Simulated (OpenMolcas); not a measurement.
Run report: B2O3, single-point calculation

The run: single-point calculation of B2O3 (boron oxide (B2O3)). Method and program: HF/ANO-R0, RHF, sfX2C (OpenMolcas 26.06).

The geometry comes from this level: GFN2-xTB.

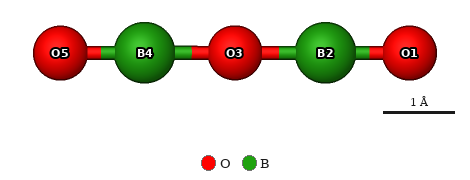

The input geometry (ball-and-stick view, seen on its broad side; atoms are numbered from 1 in the order of the input). Bond lengths as drawn: B–O 1.19 to 1.29 Å.

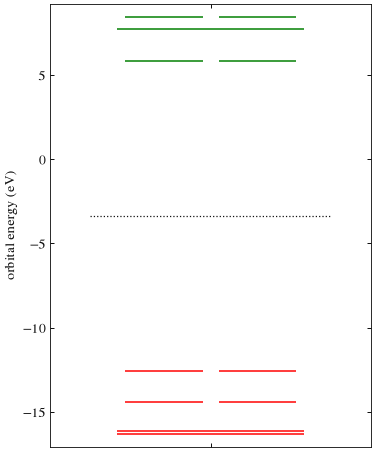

Orbital energies near the frontier; the dotted line parts filled from empty levels, and levels within 0.02 eV of each other stand side by side. Highest filled −12.55 eV, lowest empty 5.82 eV, 18.37 eV apart.

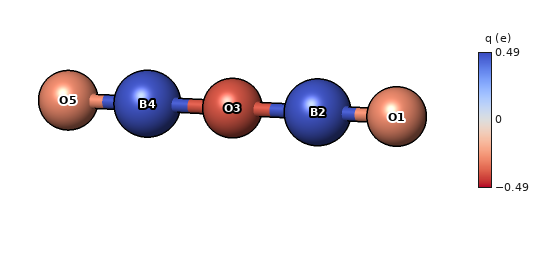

Mulliken charges, as the colour of each atom (ball-and-stick view, seen at a tilt; atoms are numbered from 1 in the order of the input). By element: O −0.38 to −0.27 and B +0.46 e.

These pictures come from the run below.

## Input file
```
&GATEWAY
 Coord
 5
 angstrom
 O       -0.951530       0.213240      -2.280750
 B       -0.493950       0.113000      -1.181890
 O       -0.000100       0.000590       0.000160
 B        0.493420      -0.108740       1.182470
 O        0.952160      -0.218090       2.280010
 Basis
 ANO-R0
 Group
 NoSym

&SEWARD

&SCF
 PrOrbitals
 0
```

Launch command:
```bash
export MOLCAS_MEM=1860
pymolcas step1.input > step1.log
```

## Output
```
--- Start Module: gateway ---

                                              &GATEWAY

                       available to each process: 1.9 GB of memory, 1 thread

++    Symmetry information:
      ---------------------

                    Character Table for C1

                             E
                    a        1  x, y, xy, Rz, z, xz, Ry, yz, Rx, I
--

++    Basis set information:
      ----------------------

      Basis set label: O.ANO-R...2S1P.

      Electronic valence basis set:
      ------------------
      Associated Effective Charge   8.000000 au
      Associated Actual Charge      8.000000 au
      Nuclear Model: Finite nucleus - Gaussian distribution
        Gaussian exponent, Xi/bohr**(-2):  5.86314E+08

      Shell  nPrim  nBasis  Cartesian Spherical Contaminant
         s      13       2        X
         p       8       1        X

      Basis set label: B.ANO-R...2S1P.

      Electronic valence basis set:
      ------------------
      Associated Effective Charge   5.000000 au
      Associated Actual Charge      5.000000 au
      Nuclear Model: Finite nucleus - Gaussian distribution
        Gaussian exponent, Xi/bohr**(-2):  7.11787E+08

      Shell  nPrim  nBasis  Cartesian Spherical Contaminant
         s      12       2        X
         p       7       1        X

      Basis set label: O.ANO-R...2S1P.

      Electronic valence basis set:
      ------------------
      Associated Effective Charge   8.000000 au
      Associated Actual Charge      8.000000 au
      Nuclear Model: Finite nucleus - Gaussian distribution
        Gaussian exponent, Xi/bohr**(-2):  5.86314E+08

      Shell  nPrim  nBasis  Cartesian Spherical Contaminant
         s      13       2        X
         p       8       1        X

      Basis set label: B.ANO-R...2S1P.

      Electronic valence basis set:
      ------------------
      Associated Effective Charge   5.000000 au
      Associated Actual Charge      5.000000 au
      Nuclear Model: Finite nucleus - Gaussian distribution
        Gaussian exponent, Xi/bohr**(-2):  7.11787E+08

      Shell  nPrim  nBasis  Cartesian Spherical Contaminant
         s      12       2        X
         p       7       1        X

      Basis set label: O.ANO-R...2S1P.

      Electronic valence basis set:
      ------------------
      Associated Effective Charge   8.000000 au
      Associated Actual Charge      8.000000 au
      Nuclear Model: Finite nucleus - Gaussian distribution
        Gaussian exponent, Xi/bohr**(-2):  5.86314E+08

      Shell  nPrim  nBasis  Cartesian Spherical Contaminant
         s      13       2        X
         p       8       1        X
--

++    Molecular structure info:
      -------------------------

                    ************************************************
                    **** Cartesian Coordinates / bohr, angstrom ****
                    ************************************************

     Center  Label                x              y              z                     x              y              z
        1      O1              -1.798131       0.402965      -4.309993             -0.951530       0.213240      -2.280750
        2      B2              -0.933430       0.213539      -2.233448             -0.493950       0.113000      -1.181890
        3      O3              -0.000189       0.001115       0.000302             -0.000100       0.000590       0.000160
        4      B4               0.932429      -0.205489       2.234544              0.493420      -0.108740       1.182470
        5      O5               1.799322      -0.412130       4.308594              0.952160      -0.218090       2.280010

                    ***************************************
                    *    InterNuclear Distances / bohr    *
                    ***************************************

               1 O1            2 B2            3 O3            4 B4            5 O5
    1 O1       0.000000
    2 B2       2.257349        0.000000
    3 O3       4.687507        2.430166        0.000000
    4 B4       7.117383        4.860038        2.429876        0.000000
    5 O5       9.374758        7.117424        4.687258        2.257407        0.000000

                    *******************************************
                    *    InterNuclear Distances / angstrom    *
                    *******************************************

               1 O1            2 B2            3 O3            4 B4            5 O5
    1 O1       0.000000
    2 B2       1.194538        0.000000
    3 O3       2.480522        1.285988        0.000000
    4 B4       3.766357        2.571822        1.285835        0.000000
    5 O5       4.960908        3.766378        2.480390        1.194568        0.000000

                    **************************************
                    *    Valence Bond Angles / degree    *
                    **************************************
                          Atom centers                 Phi
                      1 O1       2 B2       3 O3       179.79
                      2 B2       3 O3       4 B4       179.86
                      3 O3       4 B4       5 O5       179.62

           ***************************************************************
           *              Valence Dihedral Angles / degree               *
           ***************************************************************
                    Atom centers                       Phi1     Phi2     Theta
           1 O1       2 B2       3 O3       4 B4        179.79   179.86   169.06
           2 B2       3 O3       4 B4       5 O5        179.86   179.62   176.60
--

            Nuclear Potential Energy            118.87910463 au

--- Stop Module: gateway /rc=_RC_ALL_IS_WELL_ ---

--- Start Module: seward ---

                                              &SEWARD

                       available to each process: 1.9 GB of memory, 1 thread

               SEWARD will generate:
                  Multipole Moment integrals up to order  2
                  Kinetic Energy integrals
                  Nuclear Attraction integrals (finite nuclei - Gaussian type)
                  One-Electron Hamiltonian integrals
                  Velocity integrals
                  Relativistic X2C integrals
                  Orbital angular momentum around (  0.0001  -0.0006  -0.0001 )
                  Velocity quadrupole around (  0.0001  -0.0006  -0.0001 )
                  Atomic mean-field integrals
                  Two-Electron Repulsion integrals

                   Integrals are discarded if absolute value <: 1.00E-14
                   Integral cutoff threshold is set to       <: 1.00E-16

            Nuclear Potential Energy            118.87910463 au

      Basis set specifications :
      Symmetry species         a
      Basis functions           25

--- Stop Module: seward /rc=_RC_ALL_IS_WELL_ ---
--- Module seward spent 1 second ---

--- Start Module: scf ---

                                                &SCF

                       available to each process: 1.9 GB of memory, 1 thread

++    Input section:
      --------------

      Header of the integral files:

      Cartesian coordinates in angstrom:
      -----------------------------------------------------
      No.  Label        X            Y            Z
      -----------------------------------------------------
       1   O1        -0.95153000   0.21324000  -2.28075000
       2   B2        -0.49395000   0.11300000  -1.18189000
       3   O3        -0.00010000   0.00059000   0.00016000
       4   B4         0.49342000  -0.10874000   1.18247000
       5   O5         0.95216000  -0.21809000   2.28001000
      -----------------------------------------------------
      Nuclear repulsion energy =  118.87910463
--

++    Orbital specifications:
      -----------------------

      Symmetry species               1
                                     a
      Frozen orbitals                0
      Occupied orbitals             17
      Secondary orbitals             8
      Deleted orbitals               0
      Total number of orbitals      25
      Number of basis functions     25
--

      Molecular charge                           0.000

++    Optimization specifications:
      ----------------------------

      SCF Algorithm: Conventional
      Minimized density differences are used
      Number of density matrices in core                 5
      Maximum number of NDDO SCF iterations            400
      Maximum number of HF SCF iterations              400
      Threshold for SCF energy change             1.00E-09
      Threshold for density matrix                1.00E-04
      Threshold for Fock matrix                   1.50E-04
      Threshold for linear dependence             1.00E-09
      Threshold at which DIIS is turned on        1.50E-01
      Maximum depth in the DIIS procedure                5
      Maximum depth in the BFGS Hessian update          30
      Threshold at which QNR/C2DIIS is turned on  7.50E-02
      Threshold for Norm(delta) (QNR/C2DIIS)      1.00E-03
      All orbitals punched on: SCFORB
--

      Input vectors read from INPORB
      Orbital file label: *Guess orbitals

++ Convergence information
                                   SCF        iterations: Energy and convergence statistics

Iter     Tot. SCF        One-elec.       Two-elec.     Energy      Max Dij or  Max Fij      DNorm      TNorm      AccCon     Time
         Energy          Energy          Energy        Change      Delta Norm                                                in Sec.
   1  -273.250693057  -615.778632661   223.648834972   0.00E+00    6.33E-01*   2.41E-01*    7.80E+00   6.62E+01   None         0.
   2  -273.345063778  -609.282948374   217.058779965  -9.44E-02*   1.39E-01*   1.62E-01*    3.66E+00   6.56E+01   EDIIS        0.
   3  -273.851630925  -612.080731288   219.349995732  -5.07E-01*   6.30E-02*   5.06E-02*    1.09E+00   6.57E+01   c2DIIS       0.
   4  -273.883627499  -612.333470015   219.570737884  -3.20E-02*   3.32E-02*   2.15E-02*    3.02E-01   6.58E+01   QNRc2DIIS    0.
   5  -273.884501587  -612.121715629   219.358109410  -8.74E-04*   1.61E-02*   1.13E-02*    6.63E-02   6.58E+01   QNRc2DIIS    0.
   6  -273.885325961  -612.139699559   219.375268966  -8.24E-04*   3.73E-03*   1.81E-03*    9.71E-03   6.58E+01   QNRc2DIIS    0.
   7  -273.885355600  -612.187083858   219.422623625  -2.96E-05*   2.03E-03*   9.86E-04*    6.21E-03   6.58E+01   QNRc2DIIS    0.
   8  -273.885362700  -612.175106750   219.410639418  -7.10E-06*   3.46E-04    1.53E-04*    1.45E-03   6.58E+01   QNRc2DIIS    0.
   9  -273.885362877  -612.174365592   219.409898083  -1.77E-07*   3.45E-05    1.76E-05     3.45E-04   6.58E+01   QNRc2DIIS    0.
  10  -273.885362879  -612.174221600   219.409754089  -2.70E-09*   1.26E-05    5.82E-06     5.78E-05   6.58E+01   QNRc2DIIS    0.
  11  -273.885362879  -612.174216582   219.409749071  -2.30E-10    5.37E-07    3.07E-07     2.12E-05   6.58E+01   QNRc2DIIS    0.

       Convergence after  11 Iterations
--

 *****************************************************************************************************************************
 *                                             SCF/KS-DFT Program, Final results                                             *
 *                                                       Final Results                                                       *
 *****************************************************************************************************************************

::    Total SCF energy                               -273.8853628795
      One-electron energy                            -612.1742165824
      Two-electron energy                             219.4097490709
      Nuclear repulsion energy                        118.8791046321
      Kinetic energy (interpolated)                   278.4498851210
      Virial theorem                                    0.9836073833
      Total spin, S(S+1)                                0.0000000000
      Total spin, S                                     0.0000000000
      Max non-diagonal density matrix element           0.0000004238
      Max non-diagonal Fock matrix element              0.0000000365

      No orbitals printed

++    Molecular charges:
      ------------------

      Mulliken charges per centre
      ---------------------------

                O1      B2      O3      B4      O5
      Total    8.2729  4.5367  8.3807  4.5367  8.2730

      N-E     -0.2729  0.4633 -0.3807  0.4633 -0.2730

      Total electronic charge=   34.000000

      Total            charge=   -0.000000
--

++    Static properties:
      ------------------

      LoProp Charges per center

                   O1       B2       O3       B4       O5
      Nuclear      8.0000   5.0000   8.0000   5.0000   8.0000
      Electronic  -8.0938  -4.8640  -8.0841  -4.8641  -8.0939

      Total       -0.0938   0.1360  -0.0841   0.1359  -0.0939
--

++    Natural Bond Order analysis
      ---------------------------
      Based on LoProp computed density
      -------------------------------------------------------------------------------------
      Atom A       Atom B       Bond Order
      -------------------------------------------------------------------------------------
      NBO located      0.997 non-bonded electrons on atom O1
      NBO located      0.990 non-bonded electrons on atom B2
      NBO located      0.997 non-bonded electrons on atom O3
      NBO located      0.937 non-bonded electrons on atom O3
      NBO located      0.927 non-bonded electrons on atom O3
      NBO located      0.990 non-bonded electrons on atom B4
      NBO located      0.997 non-bonded electrons on atom O5
      The remaining   12.107 electrons are to be considered as diffuse
--

++    Molecular properties:
      ---------------------

      Charge (e):
                      =   -0.0000
      Dipole Moment (debye):
      Origin of the operator (angstrom)=    0.0000   -0.0003   -0.0000
                   X= -2.5718E-03               Y=  1.8195E-02               Z=  1.7494E-03           Total=  1.8459E-02
      Quadrupole Moment (debye*angstrom):
      Origin of the operator (angstrom)=    0.0000   -0.0003   -0.0000
                  XX= -2.7780E+01              XY=  4.8351E-01              XZ= -5.0973E+00              YY= -2.5762E+01
                  YZ=  1.1586E+00              ZZ= -3.7866E+01
      In traceless form (debye*angstrom)
                  XX=  4.0346E+00              XY=  7.2526E-01              XZ= -7.6459E+00              YY=  7.0607E+00
                  YZ=  1.7379E+00              ZZ= -1.1095E+01
--

--- Stop Module: scf /rc=_RC_ALL_IS_WELL_ ---

.##################.
.# Happy landing! #.
.##################.

    Timing: Wall=2.22 User=1.74 System=0.47
```

## Results in brief

| quantity | value |
| --- | --- |
| outcome | converged |
| total energy | −273.885363 hartree |
| basis functions | 25 |
| HOMO | −12.55 eV |
| LUMO | 5.82 eV |
| dipole moment | 0.02 debye |
| hardware | 1 thread of Arm Neoverse V1, 24 GiB of memory available, shared host |
| wall time | 2.5 s |
| peak memory | 0.38 GiB |
